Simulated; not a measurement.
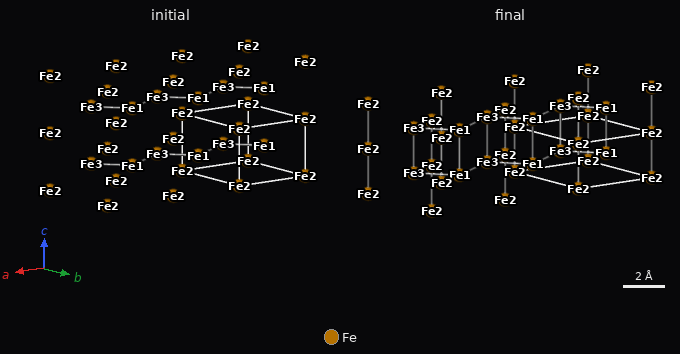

The structure of crystalline Fe (built on the Hg_191 type) (coarse preliminary run) before (left) and after (right) a relaxation, at one scale.

Style: ball-and-stick. Shown: the cell of the calculation, repeated 3 × 1 × 2 with one cell outlined, from a free direction.

Case: Hg type (P6/mmm, No. 191).

The calculation used DFT PBE, scalar-relativistic, plane waves, PAW. (plane-wave cutoff 420 eV; k-point mesh 6 × 6 × 6; occupations gaussian; smearing width 0.1 eV; collinear spin; cell and atoms relaxed; force threshold 0.04 eV/Å; at most 70 steps)

### Summarise the run.

The atoms keep their places relative to the cell (all moves are under 0.005 Å). The volume changes by −2.5 %, with a = b 3.576 → 3.974 Å (+11.1 %), c 3.049 → 2.408 Å (−21.0 %). Among the contacts that change: Fe1–Fe1 3.049 → 2.408 Å, Fe1–Fe3 2.065 → 2.294 Å, Fe1–Fe2 2.567 → 2.591 Å. The space group stays P6/mmm (No. 191). After 9 accepted moves (11 points after the start) the energy has fallen by 1.425 eV per cell of the calculation. All forces vanish by symmetry, so only the cell relaxes. The pressure goes from 11.36 to 0.01 GPa. At 2 points the geometry stayed and the basis and grid were re-selected for the new cell (energy shift of 31.5 meV per cell of the calculation at most each time).

Time and hardware: the PBE cell relaxation behind this (3 atoms in its input) took 74 s of wall time on one thread (processor not recorded). The program was a development build.
